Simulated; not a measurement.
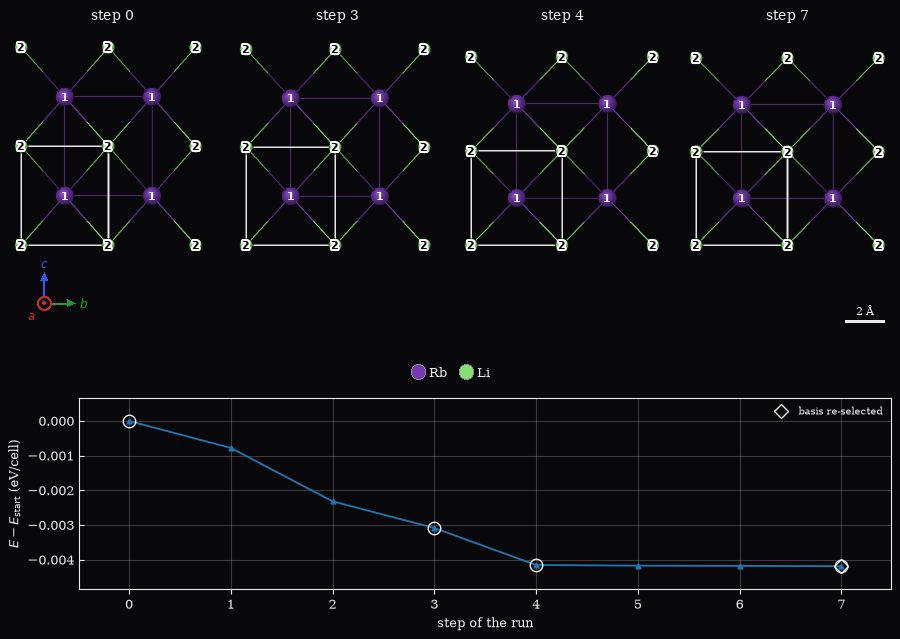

Frames of a relaxation of a crystal of RbLi (built on the CuAu (L1_0)_123 type), marked on the history of the run. The picture is a ball-and-stick view of the cell of the calculation, repeated 1 × 2 × 2 with one cell outlined, seen along the a axis.

Case: CuAu (L1_0) type (P4/mmm, No. 123).

Method: DFT PBE, scalar-relativistic, plane waves, PAW.

Input
```yaml
crystal:
  lattice:
    - [4.5030810439, 0.0, 0.0]
    - [0.0, 4.5030810439, 0.0]
    - [0.0, 0.0, 5.1064063769]
  atoms:
    - { symbol: Rb, position: [0.5, 0.5, 0.5] }
    - { symbol: Li, position: [0.0, 0.0, 0.0] }
basis:
  ecutwfc: 420
kpoints:
  mp_grid: { grid: [12, 12, 12] }
hamiltonian:
  xc: pbe
scf:
  occupations: { method: gaussian, width: 0.1 }
output:
  forces: true
  stress: true
  eigenvalues: true
relax:
  adjacent_minimum: "off"
  f_tol: 0.01
  max_steps: 80
  cell: { stress_tol: 0.05 }
```

Command:
```bash
dft run input.yaml --threads 1 --pin off --max-ram 2560MiB --backend cpu --events-out ev --progress --plain --runs-dir out
```

Describe the path.

The atoms keep their places relative to the cell (all moves are under 0.005 Å). The volume changes by +3.6 %, with a = b 4.503 → 4.712 Å (+4.6 %), c 5.106 → 4.832 Å (−5.4 %). Near-neighbour distances that change, for instance: Rb1–Rb1 5.106 → 4.832 Å, Rb1–Rb1 (another image) 4.503 → 4.712 Å, Rb1–Li2 4.081 → 4.115 Å. The space group stays P4/mmm (No. 123). Over 6 accepted moves (7 points after the start) the energy falls by 4.2 meV per cell of the calculation. All forces vanish by symmetry, so only the cell relaxes. The pressure goes from 0.16 to 0.00 GPa. At 1 point the geometry stayed and the basis and grid were re-selected for the new cell (energy shift of less than 0.05 meV per cell of the calculation at most each time). Energy changes below include the shifts from bases selected anew. From step 0 to 3: volume +3.4 %, energy −3.1 meV per cell of the calculation. From step 3 to 4: energy −1.1 meV per cell of the calculation. From step 4 to 7: volume +0.2 %, energy 0.0 meV per cell of the calculation.

```csv
step,"E − E(0), meV/atom","pressure, GPa","volume, Å³/atom",note
0,0.00,0.16,51.773,
1,-0.39,0.12,52.151,
2,-1.16,-0.02,53.606,
3,-1.54,0.00,53.519,
4,-2.07,0.01,53.525,
5,-2.08,0.00,53.609,
6,-2.09,0.00,53.632,
7,-2.09,0.00,53.632,"same geometry, new basis"
```

The PBE cell relaxation behind this (2 atoms in its input) took 47 s of wall time on one thread of Intel Xeon 6975P-C (Granite Rapids), with a peak memory of 0.54 GiB. The host was shared, so the time is rough. The program was a development build.
